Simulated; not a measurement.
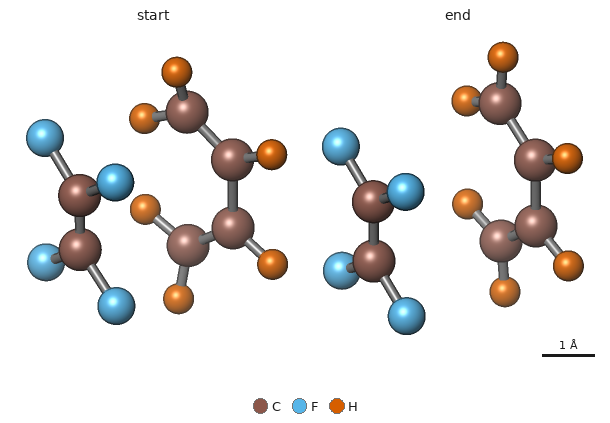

The structure of C6H6F4 (started from a transition state, displaced along its imaginary mode) before (left) and after (right) a relaxation, at one scale.

A ball-and-stick model, seen from a free direction.

Theory: RKS PBE0-D4/def2-TZVP. Settings: force threshold 0.005 eV/Å; at most 200 steps.

Summarise the run.

Answer. The largest moves after the best rigid fit, 0.60 Å, are those of H atoms. By element the largest moves are H 0.60 Å, F 0.47 Å, C 0.41 Å. Among the contacts that change: C–C 1.202 → 1.319 Å, C–C 1.512 → 1.463 Å, C–C 1.285 → 1.331 Å, C–F 1.355 → 1.311 Å. Among the angles between lasting bonds that change: F–C–F 109.9° → 113.3°, H–C–H 113.5° → 116.7°, C–C–C 124.4° → 126.8°. After 12 accepted moves (13 points after the start) the energy has fallen by 130.7 kJ/mol. Largest force component: 8.5 eV/Å at the start, 0.0021 eV/Å at the end. The line search rejected the trial step at point 4 of the run, counted from 0.

Limits of the set-up: the start holds two separate molecules, 2.4 Å apart at their closest, whose relative position is a soft coordinate.

Time and hardware: the PBE0-D4/def2-TZVP run behind this (16 atoms in its input) took 23 s on one NVIDIA H100 GPU, with 3 threads (processor not recorded). The GPU was shared with other jobs. The program was a development build.
